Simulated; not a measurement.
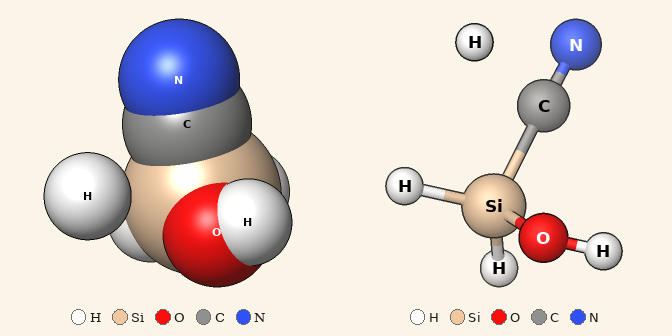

The picture comes from a calculation with the program.

Both panels show the same species.

Charge 0, doublet.

Which formula does it have?

CH4NOSi, 8 atoms: 1 carbon, 4 hydrogen, 1 nitrogen, 1 oxygen and 1 silicon. Judged by distances it falls into 2 fragments: H, CH3NOSi.

Which point group does it belong to?

C1.

The PBE0-D4/def2-TZVP run behind this (8 atoms in its input) took 54 s of wall time on 4 threads of Arm Neoverse V1. The host was shared with other jobs. The program was a development build.
